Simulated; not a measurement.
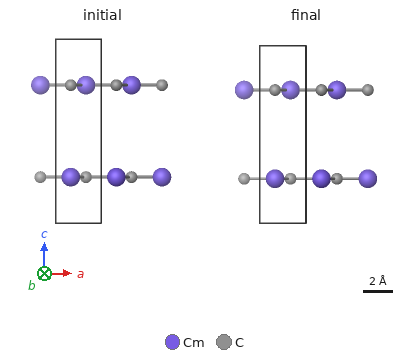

The structure of a crystal of CmC (built on the hBN type) before (left) and after (right) a relaxation, at one scale.

The picture is a ball-and-stick view of the cell of the calculation, repeated 2 × 1 × 1 with one cell outlined, seen along the b axis.

Case: volume 39.088 Å^3/atom.

Theory: DFT LDA, scalar-relativistic, plane waves, PAW. (plane-wave cutoff 420 eV; k-point mesh 10 × 10 × 4; occupations gaussian; smearing width 0.05 eV; collinear spin; cell relaxed at fixed volume; force threshold 0.04 eV/Å; at most 40 steps)

> Summarise the run.

The atoms keep their places relative to the cell (all moves are under 0.005 Å). The drawn cell changes at constant volume: a = b 3.724 → 3.792 Å (+1.8 %), c 13.016 → 12.557 Å (−3.5 %). Some distances before and after: C–Cm 2.150 → 2.189 Å. The space group stays P6_3/mmc (No. 194). Over 2 accepted moves (3 points after the start) the energy falls by 60.2 meV per cell of the calculation. All forces vanish by symmetry, so only the cell relaxes. The pressure goes from 1.86 to −0.47 GPa. The SCF was repeated once at an unchanged geometry on a basis and grid sized afresh for the cell, which shifted the energy by 0.9 meV per cell of the calculation at most. The run may lie on a higher electronic state than the lowest, so the end point isn't shown to be the ground-state structure. The run took roughly 4 core-minutes on a shared host.
